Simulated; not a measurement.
**Simulated STM of Mo(100)-(3x1) missing row**

Aim: Tersoff-Hamann images and vacuum spectra of Mo(100)-(3x1) missing row.

Method: plane-wave DFT, PBE, built-in PAW, in the first sound run; inputs show where later runs differ.

### 1. The structure

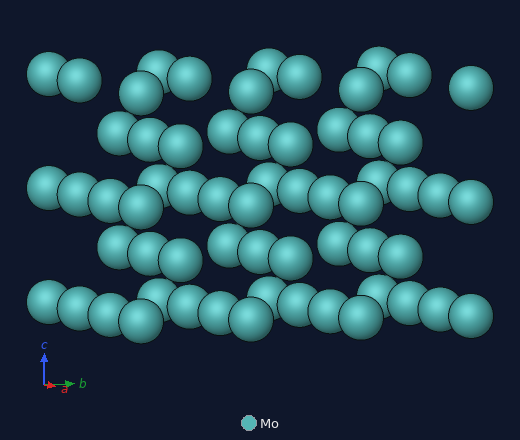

The cell as given, from the side, with the c axis up (molybdenum teal). 1×3×1 cells are drawn. Some periodic images of atoms are drawn too.

The cell holds 14 atoms: 14 Mo. Its edges and angles: a = 9.450 Å, b = 3.150 Å, c = 23.300 Å, α = 90.0°, β = 90.0°, γ = 90.0°. Vacuum lies along c.

### 2. Relaxation

The structure is relaxed first, because levels and dipoles at a surface follow the positions of the outer atoms.

Input file input.yaml:

```yaml
crystal:
  lattice:
    - [9.45, 0.0, 0.0]
    - [0.0, 3.15, 0.0]
    - [0.0, 0.0, 23.3]
  atoms:
    - { symbol: Mo, position: [0.0, 0.0, 0.364806867] }
    - { symbol: Mo, position: [0.33333333, 0.0, 0.364806867] }
    - { symbol: Mo, position: [0.66666667, 0.0, 0.364806867] }
    - { symbol: Mo, position: [0.16666667, 0.5, 0.4324034335] }
    - { symbol: Mo, position: [0.5, 0.5, 0.4324034335] }
    - { symbol: Mo, position: [0.83333333, 0.5, 0.4324034335] }
    - { symbol: Mo, position: [0.0, 0.0, 0.5] }
    - { symbol: Mo, position: [0.33333333, 0.0, 0.5] }
    - { symbol: Mo, position: [0.66666667, 0.0, 0.5] }
    - { symbol: Mo, position: [0.16666667, 0.5, 0.5675965665] }
    - { symbol: Mo, position: [0.5, 0.5, 0.5675965665] }
    - { symbol: Mo, position: [0.83333333, 0.5, 0.5675965665] }
    - { symbol: Mo, position: [0.0, 0.0, 0.635193133] }
    - { symbol: Mo, position: [0.33333333, 0.0, 0.635193133] }
kpoints:
  mp_grid: { grid: [3, 9, 1] }
hamiltonian:
  xc: pbe
scf:
  occupations: { method: fermi_dirac, width: 0.1 }
  convergence: { dr2_threshold: 1.0e-08 }
efield:
  axis: 3
  dipole_correction: true
  ramp_position: 0.97
  ramp_width: 0.06
relax:
  f_tol: 0.015
  max_steps: 90
  constraints: [{ sites: [0, 1, 2, 3, 4, 5] }]
output:
  write_potential: true
  write_density: true
  volumetric_format: npy
```

Started as:

```bash
$ dft run input.yaml --threads 4 --pin off --max-ram 6144MiB --backend cpu --events-out ev --progress --plain --runs-dir out
```

Numbers of over 12 decimals in the logs are rounded to 6 here.

The program printed:

```text
Engine: dft, x86_64-unknown-linux-gnu
Pseudopotentials: kind: paw
Pseudopotential: Mo, paw, valence charge 14, recommended cutoff 420 eV (normal), Mo.paw
Functional definition: PBE
  parameter kappa = 0.804
  parameter beta = 0.066725
  exchange = pbe_x(kappa = kappa, mu = beta*pi^2/3)
  correlation = pbe_c(beta = beta)
Crystal: 14 atoms, lattice volume = 693.583 Å³
Basis set: ecut = 420 eV, 13573 PW (Γ), exchange–correlation on 128×48×320 points (8 copies of the dense FFT grid, shifted against one another)
Bands: 118, of which v1, the nominal top of the filled ones, is band 98 counted from 1 (97 counted from 0)
Symmetry: 4 space group operations
Space group: Pmm2 (ITA 25), of the structure as read, at distance tolerance 8.9e-5 Å
k-points: 10 of 27
Non-local potential: Mo, projectors of the file, l = 0: 3, l = 1: 2, l = 2: 2, l = 3: 1
PAW form: soft (Blöchl's): semilocal exchange-correlation on the pseudo side does not see the compensation charge
PAW one-centre angular grid: Mo, 590 points (default); XC on 64 Gauss nodes
Initial density: superposition of atomic densities (neutral atoms: chi_scale 0, normalization atom), corrected by the library's trained network
Initial wavefunctions: pseudopotential atomic-orbital guess
Functional: x = pbe(κ = 0.804, μ = 0.219515), c = pbe(β = 0.066725)
SCF iter   1: F=—  HF=-69371.409650 eV  |F-HF|=—  |Δ(HF+E_count)|=         —  Δρ=6.52e-3  dr2=1.37e0  ethr=1.77e-3  p=0.039 e·Å  D=1.01e-2 V/Å  ΔV_dip=-0.23 eV  dr2_dipole=8.99e-2  V_vac-E_F(+/−)=3.80/4.04 eV  ⟨swp⟩=9.6  Hψ=5725  notcnv=0
efield: sawtooth ramp at fractional position 0.9700 (set: `efield.ramp_position`, or a place that a band, a saddle search or an elastic batch's reference lends), width 0.0600; the density the first Hamiltonian is built on has a dipole p = 0.039 e·Å; the dipole correction subtracts the counter field D = 1.01e-2 V/Å, which shifts the + side's vacuum level by -0.23 eV against the − side's; the planar-averaged density in the ramp window peaks in size at 1.2e-5 e/Å³
preconditioner: auto → LDOS  [metal: Δε(μ)=0.031 eV  Ē_g=3.447 eV  σ=0.100 eV  W_gap=0.08  n_scr=120 (ndim 8)  ℏωp=12.9 eV  f_vac=0.583  D(μ)=15.53/eV (n_scr^D=70)  β→1.0]
SCF iter   2: F=—  HF=-69371.373627 eV  |F-HF|=—  |Δ(HF+E_count)|=   3.60e-2  Δρ=4.09e-3  dr2=2.99e-1  ethr=7.00e-4  p=0.020 e·Å  D=5.12e-3 V/Å  ΔV_dip=-0.12 eV  dr2_dipole=4.32e-4  V_vac-E_F(+/−)=3.82/3.94 eV  ⟨swp⟩=2.5  Hψ=1690  notcnv=0
SCF iter   3: F=—  HF=-69371.349131 eV  |F-HF|=—  |Δ(HF+E_count)|=   2.45e-2  Δρ=1.01e-3  dr2=1.54e-2  ethr=1.53e-4  p=0.021 e·Å  D=5.52e-3 V/Å  ΔV_dip=-0.13 eV  dr2_dipole=1.90e-5  V_vac-E_F(+/−)=3.82/3.95 eV  ⟨swp⟩=2.0  Hψ=1753  notcnv=0
SCF iter   4: F=—  HF=-69371.348129 eV  |F-HF|=—  |Δ(HF+E_count)|=   1.00e-3  Δρ=2.82e-4  dr2=1.41e-3  ethr=7.83e-6  p=0.019 e·Å  D=5.04e-3 V/Å  ΔV_dip=-0.12 eV  dr2_dipole=2.36e-5  V_vac-E_F(+/−)=3.82/3.94 eV  ⟨swp⟩=2.4  Hψ=1602  notcnv=0
SCF iter   5: F=—  HF=-69371.348183 eV  |F-HF|=—  |Δ(HF+E_count)|=   5.34e-5  Δρ=9.71e-5  dr2=1.20e-4  ethr=7.20e-7  p=0.018 e·Å  D=4.66e-3 V/Å  ΔV_dip=-0.11 eV  dr2_dipole=1.19e-8  V_vac-E_F(+/−)=3.83/3.94 eV  ⟨swp⟩=2.4  Hψ=1620  notcnv=0
SCF iter   6: F=—  HF=-69371.348218 eV  |F-HF|=—  |Δ(HF+E_count)|=   3.52e-5  Δρ=3.86e-5  dr2=2.33e-5  ethr=6.13e-8  p=0.017 e·Å  D=4.50e-3 V/Å  ΔV_dip=-0.10 eV  dr2_dipole=8.38e-8  V_vac-E_F(+/−)=3.83/3.93 eV  ⟨swp⟩=2.6  Hψ=1763  notcnv=0
SCF iter   7: F=—  HF=-69371.348284 eV  |F-HF|=—  |Δ(HF+E_count)|=   6.62e-5  Δρ=1.14e-5  dr2=2.03e-6  ethr=1.19e-8  p=0.017 e·Å  D=4.44e-3 V/Å  ΔV_dip=-0.10 eV  dr2_dipole=8.08e-8  V_vac-E_F(+/−)=3.83/3.93 eV  ⟨swp⟩=2.4  Hψ=1650  notcnv=0
SCF iter   8: F=—  HF=-69371.348704 eV  |F-HF|=—  |Δ(HF+E_count)|=   4.20e-4  Δρ=4.09e-6  dr2=2.56e-7  ethr=1.04e-9  p=0.017 e·Å  D=4.42e-3 V/Å  ΔV_dip=-0.10 eV  dr2_dipole=4.68e-9  V_vac-E_F(+/−)=3.83/3.93 eV  ⟨swp⟩=3.4  Hψ=2166  notcnv=0
SCF iter   9: F=—  HF=-69371.348704 eV  |F-HF|=—  |Δ(HF+E_count)|=   2.80e-7  Δρ=1.60e-6  dr2=3.60e-8  ethr=1.31e-10  p=0.017 e·Å  D=4.42e-3 V/Å  ΔV_dip=-0.10 eV  dr2_dipole=2.36e-10  V_vac-E_F(+/−)=3.83/3.93 eV  ⟨swp⟩=2.6  Hψ=2025  notcnv=0
SCF iter  10: F=-69371.348705 eV  HF=-69371.348705 eV  |F-HF|=2.68e-9  |Δ(HF+E_count)|=   4.03e-8  Δρ=6.12e-7  dr2=5.62e-9  ethr=5.10e-12  p=0.017 e·Å  D=4.42e-3 V/Å  ΔV_dip=-0.10 eV  dr2_dipole=9.10e-11  V_vac-E_F(+/−)=3.83/3.93 eV  ⟨swp⟩=10.5  Hψ=8356  notcnv=0
SCF 1 converged in 10 iterations: F = -69371.348705 eV  dr2 = 5.62e-9
  greatest PAW one-centre occupation: 0.998 electrons in one spin orbital (limit 2), on the Mo atom at site 12 (counted from 0), in its partial waves of l = 0
relax step   1: F+E_penalty+E_count = -69371.34870451 eV  Δ(F+E_penalty+E_count) = +0.000e0 eV  max|allowed force component| = 1.806e0 eV/Å  Δτ_max = 0.0000 Å  (10 SCF iters, accepted)
Initial density: handed on by an earlier stage of this run
Initial wavefunctions: those handed on with the density
iter 1 solved again at ethr=1.32e-3 eV; its pass at ethr=3.10e-3 eV (dr2=2.59e0 eV) is discarded
SCF iter   1: F=—  HF=-69371.862471 eV  |F-HF|=—  |Δ(HF+E_count)|=         —  Δρ=1.07e-2  dr2=3.33e0  ethr=1.32e-3  p=0.017 e·Å  D=4.42e-3 V/Å  ΔV_dip=-0.10 eV  dr2_dipole=6.76e-1  V_vac-E_F(+/−)=3.85/3.95 eV  ⟨swp⟩=1.2  Hψ=4041  notcnv=0
efield: sawtooth ramp at fractional position 0.9700 (set: `efield.ramp_position`, or a place that a band, a saddle search or an elastic batch's reference lends), width 0.0600; the density the first Hamiltonian is built on has a dipole p = 0.017 e·Å; the dipole correction subtracts the counter field D = 4.42e-3 V/Å, which shifts the + side's vacuum level by -0.10 eV against the − side's; the planar-averaged density in the ramp window peaks in size at 8.3e-7 e/Å³
preconditioner: auto → LDOS  [metal: Δε(μ)=0.023 eV  Ē_g=3.573 eV  σ=0.100 eV  W_gap=0.06  n_scr=120 (ndim 8)  ℏωp=12.9 eV  f_vac=0.591  D(μ)=15.16/eV (n_scr^D=62)  β→1.0]
SCF iter   2: F=—  HF=-69371.794909 eV  |F-HF|=—  |Δ(HF+E_count)|=   6.76e-2  Δρ=6.21e-3  dr2=7.39e-1  ethr=1.32e-3  p=0.012 e·Å  D=3.22e-3 V/Å  ΔV_dip=-0.07 eV  dr2_dipole=8.46e-6  V_vac-E_F(+/−)=3.85/3.92 eV  ⟨swp⟩=3.8  Hψ=2555  notcnv=0
SCF iter   3: F=—  HF=-69371.728118 eV  |F-HF|=—  |Δ(HF+E_count)|=   6.68e-2  Δρ=2.51e-3  dr2=1.14e-1  ethr=3.77e-4  p=0.005 e·Å  D=1.42e-3 V/Å  ΔV_dip=-0.03 eV  dr2_dipole=2.87e-4  V_vac-E_F(+/−)=3.90/3.93 eV  ⟨swp⟩=3.1  Hψ=2224  notcnv=0
[...]
relax step   4: F+E_penalty+E_count = -69371.81289660 eV  Δ(F+E_penalty+E_count) = -1.495e-2 eV  max|allowed force component| = 1.581e-1 eV/Å  Δτ_max = 0.0384 Å  (10 SCF iters, accepted)
[...]
relax step   5: F+E_penalty+E_count = -69371.82312936 eV  Δ(F+E_penalty+E_count) = -1.023e-2 eV  max|allowed force component| = 1.661e-1 eV/Å  Δτ_max = 0.0704 Å  (9 SCF iters, accepted)
[...]
relax step   6: F+E_penalty+E_count = -69371.82734620 eV  Δ(F+E_penalty+E_count) = -4.217e-3 eV  max|allowed force component| = 3.764e-2 eV/Å  Δτ_max = 0.0247 Å  (9 SCF iters, accepted)
SCF iter   1: F=—  HF=-69371.827592 eV  |F-HF|=—  |Δ(HF+E_count)|=         —  Δρ=4.78e-4  dr2=5.54e-3  ethr=4.04e-5  p=0.019 e·Å  D=4.92e-3 V/Å  ΔV_dip=-0.11 eV  dr2_dipole=3.56e-4  V_vac-E_F(+/−)=3.84/3.95 eV  ⟨swp⟩=2.0  Hψ=1495  notcnv=0
efield: sawtooth ramp at fractional position 0.9700 (set: `efield.ramp_position`, or a place that a band, a saddle search or an elastic batch's reference lends), width 0.0600; the density the first Hamiltonian is built on has a dipole p = 0.019 e·Å; the dipole correction subtracts the counter field D = 4.92e-3 V/Å, which shifts the + side's vacuum level by -0.11 eV against the − side's; the planar-averaged density in the ramp window peaks in size at 7.6e-7 e/Å³
preconditioner: auto → LDOS  [metal: Δε(μ)=0.009 eV  Ē_g=3.573 eV  σ=0.100 eV  W_gap=0.02  n_scr=120 (ndim 8)  ℏωp=12.9 eV  f_vac=0.591  D(μ)=15.29/eV (n_scr^D=66)  β→1.0]
SCF iter   2: F=—  HF=-69371.827385 eV  |F-HF|=—  |Δ(HF+E_count)|=   2.08e-4  Δρ=2.07e-4  dr2=7.21e-4  ethr=2.83e-6  p=0.019 e·Å  D=5.00e-3 V/Å  ΔV_dip=-0.12 eV  dr2_dipole=2.46e-6  V_vac-E_F(+/−)=3.83/3.95 eV  ⟨swp⟩=1.7  Hψ=1410  notcnv=0
SCF iter   3: F=—  HF=-69371.827326 eV  |F-HF|=—  |Δ(HF+E_count)|=   5.92e-5  Δρ=7.10e-5  dr2=8.20e-5  ethr=3.68e-7  p=0.019 e·Å  D=5.00e-3 V/Å  ΔV_dip=-0.12 eV  dr2_dipole=8.30e-7  V_vac-E_F(+/−)=3.83/3.95 eV  ⟨swp⟩=3.0  Hψ=2308  notcnv=0
SCF iter   4: F=—  HF=-69371.827328 eV  |F-HF|=—  |Δ(HF+E_count)|=   2.41e-6  Δρ=1.26e-5  dr2=2.17e-6  ethr=4.19e-8  p=0.019 e·Å  D=4.99e-3 V/Å  ΔV_dip=-0.12 eV  dr2_dipole=7.17e-9  V_vac-E_F(+/−)=3.83/3.95 eV  ⟨swp⟩=2.2  Hψ=1565  notcnv=0
SCF iter   5: F=—  HF=-69371.827745 eV  |F-HF|=—  |Δ(HF+E_count)|=   4.17e-4  Δρ=3.59e-6  dr2=1.33e-7  ethr=1.11e-9  p=0.019 e·Å  D=4.98e-3 V/Å  ΔV_dip=-0.12 eV  dr2_dipole=2.58e-11  V_vac-E_F(+/−)=3.83/3.95 eV  ⟨swp⟩=2.5  Hψ=2186  notcnv=0
SCF iter   6: F=—  HF=-69371.827745 eV  |F-HF|=—  |Δ(HF+E_count)|=   1.61e-7  Δρ=1.42e-6  dr2=3.03e-8  ethr=5.10e-12  p=0.019 e·Å  D=4.97e-3 V/Å  ΔV_dip=-0.12 eV  dr2_dipole=3.03e-9  V_vac-E_F(+/−)=3.83/3.95 eV  ⟨swp⟩=11.3  Hψ=9075  notcnv=0
SCF iter   7: F=-69371.827745 eV  HF=-69371.827745 eV  |F-HF|=3.35e-10  |Δ(HF+E_count)|=   3.33e-8  Δρ=6.48e-7  dr2=5.20e-9  ethr=5.10e-12  p=0.019 e·Å  D=4.97e-3 V/Å  ΔV_dip=-0.12 eV  dr2_dipole=2.41e-10  V_vac-E_F(+/−)=3.83/3.95 eV  ⟨swp⟩=10.3  Hψ=8035  notcnv=0
SCF 7 converged in 7 iterations: F = -69371.827745 eV  dr2 = 5.20e-9
  greatest PAW one-centre occupation: 0.999 electrons in one spin orbital (limit 2), on the Mo atom at site 13 (counted from 0), in its partial waves of l = 0
relax step   7: F+E_penalty+E_count = -69371.82774492 eV  Δ(F+E_penalty+E_count) = -3.987e-4 eV  max|allowed force component| = 1.020e-2 eV/Å  Δτ_max = 0.0059 Å  (7 SCF iters, accepted)
NSCF: frozen V_eff on 10 k-points
the band table was solved once a step of the walk had ended and its energy, with any forces and stress, was formed, with the checks that follow a solve (5200 applications of the Hamiltonian). They found nothing against the state; the energy, forces and stress were not computed again (output.eigenvalues in the input reference)
WARN: The output density's exchange-correlation potential varies sharply where the density is thin. Do not read a vacuum level from v_tot or v_xc, or from such a field of the output density. On a cell that repeats whose density bears no net charge and no dipole along the vacuum's axis use v_es (v_loc + v_h of the components); under efield.dipole_correction with no amplitude use v_es + v_field, which holds any externa [...]
SCF converged after 7 iterations
Free energy (F): -69371.827745 eV
Harris-Foulkes:  -69371.827745 eV  (|F-HF|=3.35e-10)
Internal energy: -69371.320592 eV  (E = F + TS)
E sigma→0 (E₀):  -69371.574168 eV
Entropy (-TS):   -0.507153 eV (-36.225 meV/atom)
Fermi energy:    4.035608 eV
Dipole field:    D = 0.004955 V/Å  (p = 0.018991 e·Å, saw-weighted, corrected)
Work function:   Φ+ = 3.8340 eV   Φ− = 3.9495 eV
Levels:          The Fermi level and band energies are counted from a zero that moves with the ramp; work functions are not
--- Per-component energies (eV) ---
  E_band       = -4056.995817
  E_kinetic    = 6152.550799
  E_local      = -224917.362085  (includes V_loc(G=0)·N_el)
  E_nonlocal   = 2012.011915
  E_hartree    = 108948.946977
  E_xc         = -2551.917064
  E_vxc        = -3182.978874  (∫ρ·V_xc dr)
  E_paw        = -44820.535988  (= ΣΔE_a)
  E_vpaw       = -2019.363049  (= ΣTr[D̂ρ^β])
  E_aug_tail   = 0.000597  (compensation charges beyond the density's cutoff)
  E_efield     = 0.000047  (sawtooth field / dipole correction)
  E_vefield    = 0.246179  (∫n·V_field dr)
  E_ewald      = 85804.984210
  E_smearing   = -0.507153  (= −TS)
  E_closure    = -0.000000  (closes the sum)
  Σ components = -69371.827745   (vs F -69371.827745, Δ=0.00e0)
--- Forces (eV/Å), atoms counted from 1 ---
  atom   1  Mo     0.07212563     0.00000000     1.20832348
  atom   2  Mo    -0.07212563     0.00000000     1.20832348
  atom   3  Mo     0.00000000     0.00000000     1.28481312
  atom   4  Mo     0.00000000     0.00000000    -1.35449810
  atom   5  Mo     0.26037054     0.00000000    -1.17334738
  atom   6  Mo    -0.26037054     0.00000000    -1.17334738
  atom   7  Mo    -0.00360852     0.00000000    -0.00262401
  atom   8  Mo     0.00360852     0.00000000    -0.00262401
  atom   9  Mo     0.00000000     0.00000000    -0.00994319
  atom  10  Mo     0.00000000     0.00000000     0.01019928
  atom  11  Mo    -0.00135325     0.00000000     0.00309048
  atom  12  Mo     0.00135325     0.00000000     0.00309048
  atom  13  Mo     0.00426344     0.00000000    -0.00075071
  atom  14  Mo    -0.00426344     0.00000000    -0.00075071
  max |Σ_I F_I| component: 4.52e-5 eV/Å
--- Band table (eV; the first three rows and the last of 10) ---
  k-point 0: bands = [... 94 lower, 3.4449, 3.7403, 3.7533, 3.9500, 3.9570, 3.9911, 4.1444, 4.2447, ... 16 higher]
  k-point 1: bands = [... 94 lower, 3.4653, 3.6027, 3.7514, 3.8542, 3.9619, 4.0455, 4.1753, 4.2142, ... 16 higher]
  k-point 2: bands = [... 94 lower, 3.3663, 3.5027, 3.8126, 3.8893, 3.9445, 4.0371, 4.3428, 4.3556, ... 16 higher]
  k-point 9: bands = [... 94 lower, 3.7727, 3.9456, 4.2078, 4.2659, 4.4932, 4.5319, 4.8734, 5.1001, ... 16 higher]
--- Relaxed structure (7 steps of the walk, 7 accepted, 0 SCFs on fresh bases) ---
  F+E_penalty+E_count = -69371.82774492 eV   max|allowed force component| = 1.020e-2 eV/Å
  atoms:
    - { symbol: Mo, position: [1.666666669754489e-9, 0.0, 0.364806867] }
    - { symbol: Mo, position: [0.333333, 0.0, 0.364806867] }
    - { symbol: Mo, position: [0.666667, 0.0, 0.364806867] }
    - { symbol: Mo, position: [0.166667, 0.5, 0.4324034335] }
    - { symbol: Mo, position: [0.500000, 0.5, 0.4324034335] }
    - { symbol: Mo, position: [0.833333, 0.5, 0.4324034335] }
    - { symbol: Mo, position: [-0.00121625, 0.0, 0.498681] }
    - { symbol: Mo, position: [0.334550, 0.0, 0.498681] }
    - { symbol: Mo, position: [0.666667, 0.0, 0.501545] }
    - { symbol: Mo, position: [0.166667, 0.5, 0.568697] }
    - { symbol: Mo, position: [0.495564, 0.5, 0.568139] }
    - { symbol: Mo, position: [0.837769, 0.5, 0.568139] }
    - { symbol: Mo, position: [-0.0036286, 0.0, 0.626111] }
    - { symbol: Mo, position: [0.336962, 0.0, 0.626111] }
```

Elapsed: 1.7 min, on 4 threads of Intel Xeon Platinum 8488C (Sapphire Rapids), shared host; peak memory 2 GiB; 6.8 min of CPU time.

Relaxation path:

```tsv
step	energy less that of the first step (eV)	largest force component (eV/Å)
1	0.0000	1.8061
2	-0.3685	0.8211
3	-0.4492	0.2793
4	-0.4642	0.1581
5	-0.4744	0.1661
6	-0.4786	0.0376
7	-0.4790	0.0102
```

The run keeps the 4 symmetry operations that it works with, so distortions that break them were not tested.

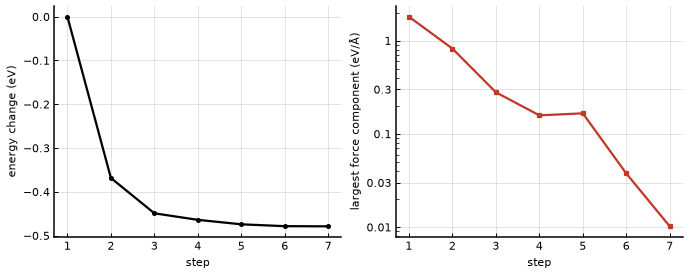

Energy and largest force along the relaxation.

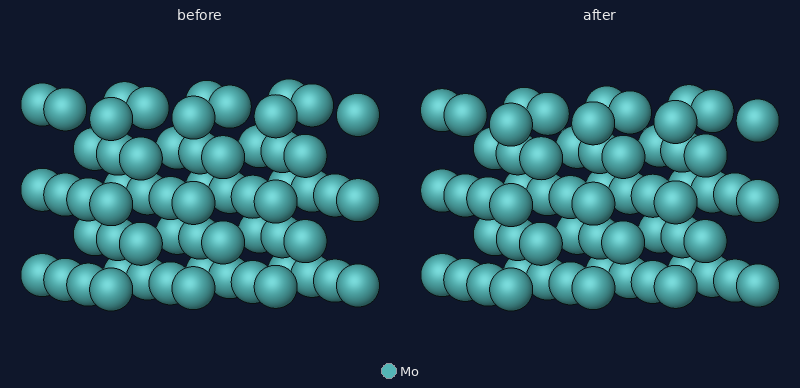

Before and after, at one scale.

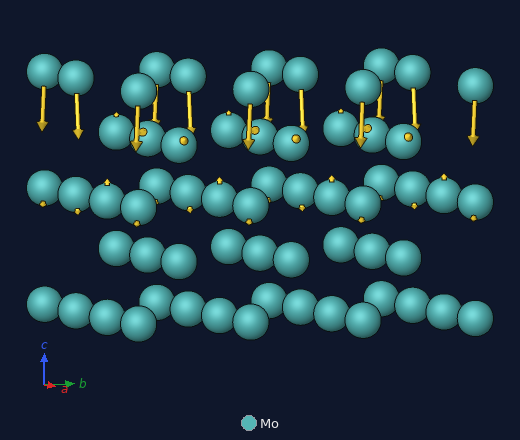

Displacements in the relaxation, exaggerated; the longest in the cell stands for 0.21 Å. 1×3×1 cells are drawn. Some periodic images of atoms are drawn too.

The atoms that moved most (Å):

```tsv
atom	dx	dy	dz	length
Mo14	0.034	0.000	-0.212	0.214
Mo13	-0.034	0.000	-0.212	0.214
Mo12	0.042	0.000	0.013	0.044
Mo11	-0.042	0.000	0.013	0.044
Mo9	0.000	0.000	0.036	0.036
Mo8	0.011	0.000	-0.031	0.033
Mo7	-0.011	0.000	-0.031	0.033
Mo10	0.000	0.000	0.026	0.026
```

Numbers from this step:

```yaml
energy_at_zero_smearing: -69371.5742 eV
work_function_upper_face: 3.834 eV
work_function_lower_face: 3.949 eV
dipole_along_the_normal: 0.01899 e·Å
step_between_the_vacuum_levels: -0.1154 eV
```

The relaxation took 7 steps and lowered the energy by 0.48 eV; the largest force on the free atoms ends at 0.010 eV/Å.

The work function of the upper face is 3.83 eV.

[end of part 1 of 3]

[Logs are printed without paths, hosts, clocks, repeated set-up lines and the standing remarks that a program may print on its own settings, such as how far it seeks lower states.]

[Hosts, paths, dates, database ids (printed as entryN), source tags and the programs' standing remarks are cut or masked in the printed files.]
